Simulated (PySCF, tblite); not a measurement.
**C₄H₃NO₂Se: geometry, infrared bands and NMR shifts**

Aim: predict the infrared bands and NMR shifts of C₄H₃NO₂Se (`O=COc1ncc[se]1`).

Programs: tblite 0.8.0 and PySCF 2.14.0, with density-fitted response routines of our own. Each step states its level of theory. These are calculated values for one molecule in the gas phase, unless marked as measured. Atoms are numbered from 0 throughout.

**1. Starting geometry**

11 atoms, charge 0, multiplicity 1; geometry from: force field or distance geometry start.

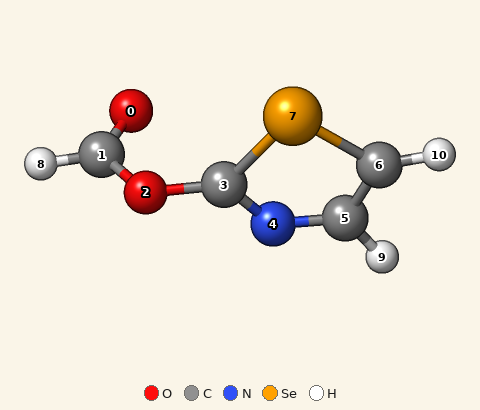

The starting geometry (oxygen red, carbon grey, nitrogen blue, selenium orange, hydrogen white), atoms numbered; sticks join atoms by distance.

**2. Optimising the geometry with GFN2-xTB**

Job settings and geometry (Å):

```
{"job": {"kind": "relax", "xc": "GFN2-xTB", "basis": "xTB"}, "charge": 0, "multiplicity": 1}
O      2.366900    -0.428000    -1.484200
C      2.721700    -0.027500    -0.369500
O      1.771900     0.173200     0.643600
C      0.400300    -0.028000     0.429400
N     -0.455200     0.830000     0.025400
C     -1.715500     0.680200    -0.184500
C     -2.319100    -0.519200     0.048400
Se    -0.810600    -1.586200     0.661300
H      3.770500     0.151600    -0.124900
H     -2.359600     1.531100    -0.552100
H     -3.366000    -0.774400    -0.078900
```

Command:

```sh
$ OMP_NUM_THREADS=1 python probes_run.py task.json out
```

This one command runs all jobs of the session in turn.

The log of the run:

```text
step      E/eV     max force
  0    -659.76342    5.133
  1    -660.16277    5.117
  2    -660.41744    2.270
  3    -660.60629    1.448
  4    -660.85696    1.679
  5    -660.95592    1.070
  6    -661.04557    0.755
  7    -661.08395    0.528
  8    -661.10747    0.368
  9    -661.11329    0.215
 10    -661.11738    0.159
 11    -661.12015    0.156
 12    -661.12320    0.153
 13    -661.12568    0.133
 14    -661.12776    0.116
 15    -661.12924    0.101
 16    -661.13050    0.137
 17    -661.13164    0.121
 18    -661.13259    0.090
 19    -661.13338    0.094
 20    -661.13422    0.100
 21    -661.13521    0.134
 22    -661.13615    0.114
 23    -661.13683    0.067
 24    -661.13732    0.063
 25    -661.13788    0.091
 26    -661.13862    0.111
 27    -661.13931    0.088
 28    -661.13976    0.053
 29    -661.14004    0.049
 30    -661.14027    0.054
 31    -661.14046    0.043
 32    -661.14060    0.026
 33    -661.14068    0.025
 34    -661.14076    0.030
 35    -661.14083    0.028
 36    -661.14087    0.015
 37    -661.14089    0.016
 38    -661.14090    0.014
 39    -661.14092    0.015
 40    -661.14095    0.015
 41    -661.14098    0.017
 42    -661.14103    0.025
 43    -661.14113    0.038
 44    -661.14128    0.043
 45    -661.14146    0.035
 46    -661.14161    0.027
 47    -661.14172    0.032
 48    -661.14183    0.035
 49    -661.14203    0.049
 50    -661.14233    0.059
 51    -661.14267    0.057
 52    -661.14296    0.052
 53    -661.14317    0.054
 54    -661.14328    0.073
 55    -661.14354    0.074
 56    -661.14404    0.168
 57    -661.14509    0.271
 58    -661.14848    0.462
 59    -661.15408    0.397
 60    -661.13933    1.759
 61    -661.17143    0.427
 62    -661.18514    0.393
 63    -661.19203    1.646
 64    -661.20883    0.308
 65    -661.21598    0.545
 66    -661.21803    1.506
 67    -661.23276    0.707
 68    -661.24253    0.691
 69    -661.27963    1.513
 70    -661.31271    1.402
 71    -661.35053    0.671
 72    -661.36220    1.994
 73    -661.38777    0.653
 74    -661.40289    0.418
 75    -661.42017    0.832
 76    -661.43178    0.626
 77    -661.44211    0.439
 78    -661.44728    0.324
 79    -661.45172    0.269
 80    -661.45647    0.179
 81    -661.45835    0.195
 82    -661.45969    0.105
 83    -661.46040    0.115
 84    -661.46089    0.045
 85    -661.46113    0.046
 86    -661.46135    0.042
 87    -661.46155    0.043
 88    -661.46169    0.035
 89    -661.46177    0.027
 90    -661.46183    0.021
 91    -661.46186    0.010
 92    -661.46187    0.005
```

Along the way: (not every step is listed)

| step | energy from step 0 (eV) | largest force (eV/Å) |
| --- | --- | --- |
| 0 | 0.0000 | 5.1330 |
| 1 | -0.3994 | 5.1173 |
| 2 | -0.6540 | 2.2701 |
| 3 | -0.8429 | 1.4481 |
| 4 | -1.0935 | 1.6793 |
| 5 | -1.1925 | 1.0699 |
| 6 | -1.2822 | 0.7554 |
| 7 | -1.3205 | 0.5279 |
| 8 | -1.3441 | 0.3683 |
| 15 | -1.3658 | 0.1012 |
| 22 | -1.3727 | 0.1137 |
| 29 | -1.3766 | 0.0492 |
| 36 | -1.3774 | 0.0153 |
| 43 | -1.3777 | 0.0379 |
| 50 | -1.3789 | 0.0586 |
| 57 | -1.3817 | 0.2705 |
| 64 | -1.4454 | 0.3077 |
| 71 | -1.5871 | 0.6712 |
| 78 | -1.6839 | 0.3237 |
| 85 | -1.6977 | 0.0464 |
| 87 | -1.6981 | 0.0429 |
| 88 | -1.6983 | 0.0348 |
| 89 | -1.6984 | 0.0273 |
| 90 | -1.6984 | 0.0208 |
| 91 | -1.6984 | 0.0104 |
| 92 | -1.6984 | 0.0051 |

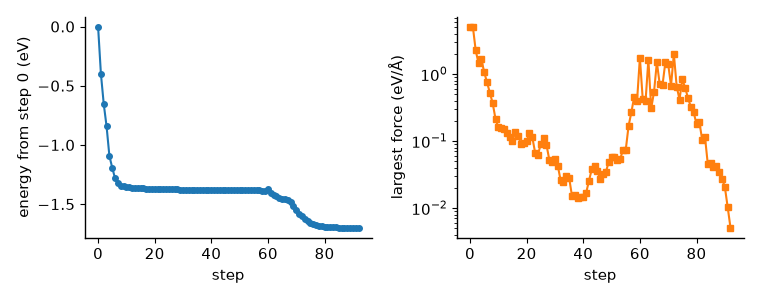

Energy and force, step by step.

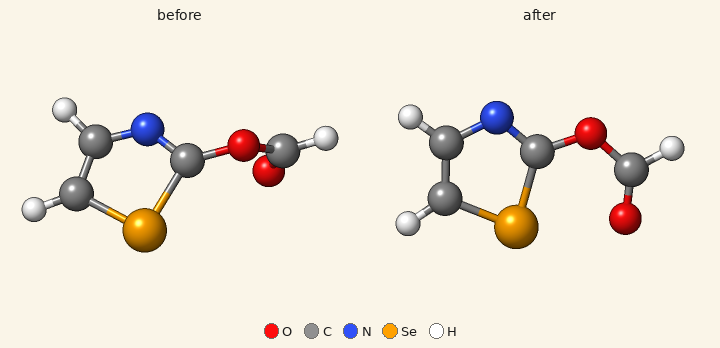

Before and after, at one scale.

Distances of close pairs at the start and the end, largest changes first:

| bond | before (Å) | after (Å) | change (Å) |
| --- | --- | --- | --- |
| C6–Se7 | 1.947 | 1.856 | -0.090 |
| C3–Se7 | 1.987 | 1.901 | -0.086 |
| C1–O2 | 1.403 | 1.324 | -0.079 |
| N4–C5 | 1.286 | 1.352 | +0.066 |
| C5–H9 | 1.129 | 1.076 | -0.053 |
| O2–C3 | 1.403 | 1.353 | -0.050 |
| O0–C1 | 1.236 | 1.200 | -0.037 |
| C6–H10 | 1.085 | 1.073 | -0.012 |

The next job starts from the end point, and lists it.

**3. Harmonic vibrations with GFN2-xTB**

Job settings and geometry (Å):

```
{"job": {"kind": "ir", "xc": "GFN2-xTB", "basis": "xTB"}, "charge": 0, "multiplicity": 1}
O      2.255933    -1.455470    -0.471282
C      2.522729    -0.317345    -0.201286
O      1.645618     0.644358     0.042222
C      0.324699     0.357929    -0.008386
N     -0.553934     1.264139     0.222262
C     -1.821599     0.802379     0.128849
C     -1.993237    -0.508671    -0.184229
Se    -0.363669    -1.367515    -0.413877
H      3.541667     0.083355    -0.118397
H     -2.615004     1.506429     0.309164
H     -2.937778    -1.006918    -0.291083
```

The log of the run:

```text
mode    cm-1     km/mol
  1      87.2      1.85
  2     193.7     10.70
  3     197.6     13.99
  4     308.5      4.73
  5     360.3     12.23
  6     437.5      0.06
  7     486.6      3.19
  8     527.8      1.56
  9     565.6     32.27
 10     645.0     18.60
 11     752.5     12.90
 12     779.4     19.67
 13     810.9     18.11
 14     836.5      4.18
 15     913.8      1.07
 16    1041.1     36.09
 17    1073.6    215.29
 18    1137.1    155.16
 19    1177.2     91.87
 20    1294.6     22.12
 21    1326.5     19.42
 22    1437.2      0.59
 23    1541.7     69.31
 24    1723.7    366.45
 25    2890.1     32.79
 26    3120.1      4.63
 27    3141.6      9.04
```

The strongest bands and the atoms that carry them (share of the mass-weighted mode):

| cm⁻¹ | km/mol | atoms |
| --- | --- | --- |
| 566 | 32.3 | C3 37 %, N4 31 %, C5 14 % |
| 1041 | 36.1 | H10 56 %, H9 13 %, C3 12 % |
| 1074 | 215.3 | C3 34 %, N4 21 %, H10 19 %, O2 13 % |
| 1137 | 155.2 | O2 34 %, C1 31 %, H9 20 % |
| 1177 | 91.9 | H9 44 %, O2 19 %, C3 12 % |
| 1542 | 69.3 | C3 52 %, N4 34 % |
| 1724 | 366.4 | C1 58 %, O0 39 % |
| 2890 | 32.8 | H8 93 % |

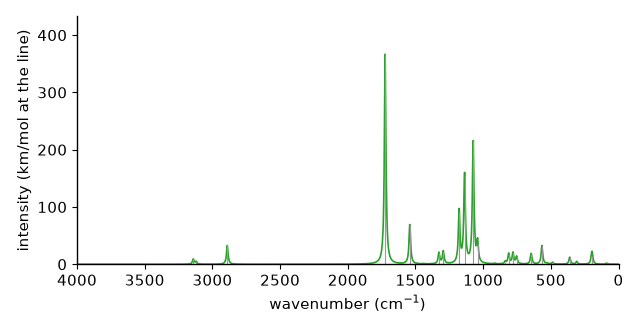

The infrared spectrum from these modes, unscaled. Lines are broadened to a width of 14 cm⁻¹ (Lorentzian).

**4. Shielding tensors: PBE0/pcSseg-1**

Same as in step 3 but for these lines:

```diff
@@ -1,2 +1,2 @@
-{"job": {"kind": "ir", "xc": "GFN2-xTB", "basis": "xTB"}, "charge": 0, "multiplicity": 1}
+{"job": {"kind": "nmr", "xc": "PBE0", "basis": "pcSseg-1"}, "charge": 0, "multiplicity": 1}
 O      2.255933    -1.455470    -0.471282
```

Method: GIAO PBE0/pcSseg-1 NMR shielding, non-relativistic, gas phase.

The log of the run:

```text
coarse grid: 50952 points
cycle   1  E = -2759.8136200618  dE =  8.451e-01  |g| = 1.128e+00  |ddm| = 3.538e+00
cycle   2  E = -2759.3704223349  dE =  4.432e-01  |g| = 1.808e+00  |ddm| = 1.624e+00
cycle   3  E = -2759.9578151957  dE = -5.874e-01  |g| = 4.028e-01  |ddm| = 1.285e+00
cycle   4  E = -2759.9827528551  dE = -2.494e-02  |g| = 1.618e-01  |ddm| = 3.201e-01
cycle   5  E = -2759.9871774526  dE = -4.425e-03  |g| = 3.501e-02  |ddm| = 1.321e-01
cycle   6  E = -2759.9873813818  dE = -2.039e-04  |g| = 2.025e-02  |ddm| = 5.105e-02
cycle   7  E = -2759.9874815725  dE = -1.002e-04  |g| = 2.889e-03  |ddm| = 1.858e-02
cycle   8  E = -2759.9874827003  dE = -1.128e-06  |g| = 6.554e-04  |ddm| = 2.179e-03
final grid: 107432 points
cycle   9  E = -2759.9875170022  dE =  1.148e-07  |g| = 9.851e-04  |ddm| = 1.512e-03
cycle  10  E = -2759.9875164472  dE =  5.550e-07  |g| = 1.834e-03  |ddm| = 2.142e-03
cycle  11  E = -2759.9875172174  dE = -7.702e-07  |g| = 2.354e-04  |ddm| = 1.451e-03
cycle  12  E = -2759.9875172296  dE = -1.229e-08  |g| = 4.087e-05  |ddm| = 2.069e-04
cycle  13  E = -2759.9875172300  dE = -3.338e-10  |g| = 7.112e-06  |ddm| = 4.221e-05
converged SCF energy = -2759.9875172300

GIAO shielding tensors (ppm)
atom      isotropic    diamagn.    paramagn.     s11        s22        s33       span
  0 O     -108.532     403.089    -511.621   -405.697   -231.990    312.092    717.789
  1 C       23.175     244.265    -221.090    -82.508     73.243     78.791    161.299
  2 O       59.288     398.215    -338.927    -93.091     41.565    229.390    322.480
  3 C       13.960     254.143    -240.182    -71.084     43.136     69.830    140.914
  4 N      -54.492     329.888    -384.380   -347.480    -40.312    224.317    571.797
  5 C       46.751     251.543    -204.792    -39.716     53.795    126.173    165.889
  6 C       54.352     259.989    -205.637    -44.764     69.182    138.637    183.401
  7 Se    1128.765    2998.077   -1869.312    783.586   1218.649   1384.062    600.476
  8 H       23.102      24.893      -1.792     17.898     23.171     28.235     10.337
  9 H       23.870      29.324      -5.455     19.719     23.082     28.807      9.088
 10 H       24.384      31.312      -6.928     21.708     23.595     27.849      6.140
```

It took 22 s on 1 thread of Arm Neoverse V1, shared host; peak memory 0.75 GiB.

The references, computed at this level on geometries of the same kind, shield at (ppm): 1H TMS 31.72, 13C TMS 186.9, 15N NH3 267.7, 17O H2O 336.1, 77Se Me2Se 1758. Their shielding less the atom's gives the shift. The references are single molecules in the gas phase, so shifts against H2O, NH3, PH3, H3PO4 or CFCl3 are not on the usual liquid scales and can be off by tens of ppm.

| atoms | environment | σ (ppm) | δ (ppm) |
| --- | --- | --- | --- |
| C3 | aromatic carbon bearing oxygen | 14.0 | 173.0 |
| C1 | ester carbonyl carbon | 23.2 | 163.7 |
| C5 | aromatic CH next to a ring nitrogen | 46.8 | 140.2 |
| C6 | aromatic CH next to the ring selenium | 54.4 | 132.6 |
| H8 | hydrogen on an ester carbonyl carbon | 23.10 | 8.62 |
| H9 | hydrogen on an aromatic CH next to a ring nitrogen | 23.87 | 7.85 |
| H10 | hydrogen on an aromatic CH next to the ring selenium | 24.38 | 7.33 |
| O0 | ester carbonyl oxygen | -108.5 | 444.6 |
| O2 | ester alkoxy oxygen | 59.3 | 276.8 |
| N4 | pyridine-type nitrogen of an azole | -54.5 | 322.2 |
| Se7 | selenium bonded to 2 C, in a 5-membered ring | 1129 | 630 |

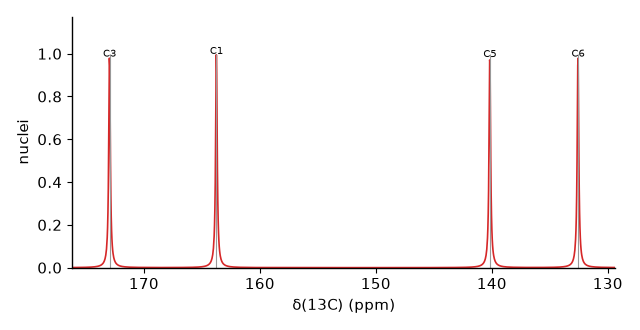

13C lines at the computed shifts, without couplings. Lines are broadened to a width of 0.16 ppm (Lorentzian).

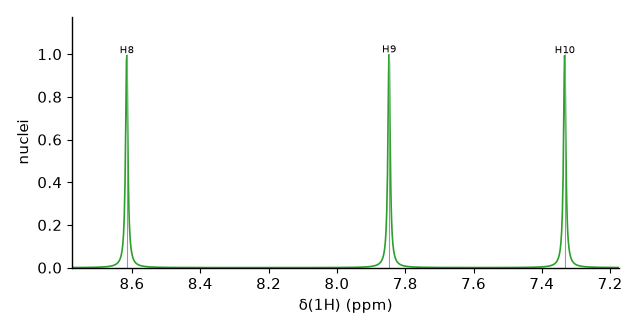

1H lines at the computed shifts, without couplings. Lines are broadened to a width of 0.01 ppm (Lorentzian).

The run also stored atomic charges by several schemes (e):

| atoms | Mulliken | IAO | Hirshfeld | ESP fit |
| --- | --- | --- | --- | --- |
| O0 | -0.40 | -0.43 | -0.22 | -0.48 |
| C1 | 0.46 | 0.40 | 0.19 | 0.56 |
| O2 | -0.36 | -0.26 | -0.06 | -0.36 |
| C3 | 0.31 | 0.13 | 0.08 | 0.48 |
| N4 | -0.39 | -0.28 | -0.19 | -0.49 |
| C5 | 0.13 | -0.06 | -0.02 | 0.17 |
| C6 | -0.31 | -0.39 | -0.12 | -0.59 |
| Se7 | 0.21 | 0.40 | 0.15 | 0.20 |

Mulliken charges:

| atom | value (e) |
| --- | --- |
| O0 | -0.40 |
| C1 | 0.46 |
| O2 | -0.36 |
| C3 | 0.31 |
| N4 | -0.39 |
| C5 | 0.13 |
| C6 | -0.31 |
| Se7 | 0.21 |
| H8 | 0.12 |
| H9 | 0.11 |
| H10 | 0.12 |

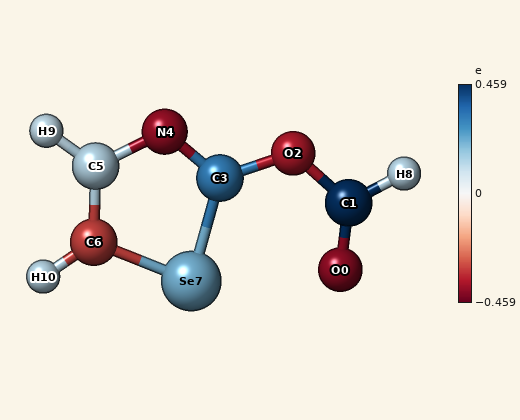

Mulliken charges, as colours on the atoms.

Mayer bond orders: O0–C1 1.91, C1–O2 1.10, O2–C3 0.94, C3–N4 1.65, N4–C5 1.27, C5–C6 1.56, C6–Se7 1.18, Se7–C3 1.13.

Ring of atoms C3, N4, C5, C6, Se7: NICS(0) -13.6, NICS(1) -11.4, NICS(1)zz -26.0 ppm (means of both faces).

**5. What came out**

| quantity | value |
| --- | --- |
| strongest single infrared mode (GFN2-xTB) | 1724 cm⁻¹, 366 km/mol |
| zero-point energy (GFN2-xTB) | 41.2 kcal/mol |
| 13C shifts against TMS (PBE0/pcSseg-1) | 173.0, 163.7, 140.2, 132.6 ppm |
| 1H shifts against TMS (PBE0/pcSseg-1) | 8.62, 7.85, 7.33 ppm |
| 17O shifts against H2O (PBE0/pcSseg-1) | 444.6, 276.8 ppm |
| 15N shifts against NH3 (PBE0/pcSseg-1) | 322.2 ppm |
| 77Se shifts against Me2Se (PBE0/pcSseg-1) | 630 ppm |

Relaxing lowered the energy by 1.698 eV in 92 steps; the close pair that moved most is C6–Se7, from 1.947 to 1.856 Å. No mode is imaginary among the 27: a minimum at this level. The strongest single mode, at 1724 cm⁻¹, moves mainly C1 and O0. Unscaled tight-binding wavenumbers are off by several per cent, some by more. Its intensities can rank the bands wrongly. At PBE0/pcSseg-1: The widest tensor belongs to O0: span 718 ppm, with a paramagnetic part of -512 ppm. NICS(1)zz of -26 ppm above the planar ring from C3 marks a diatropic (aromatic) ring current. Spin-orbit coupling is left out, which matters for shieldings and couplings at and beside the heavy atoms.
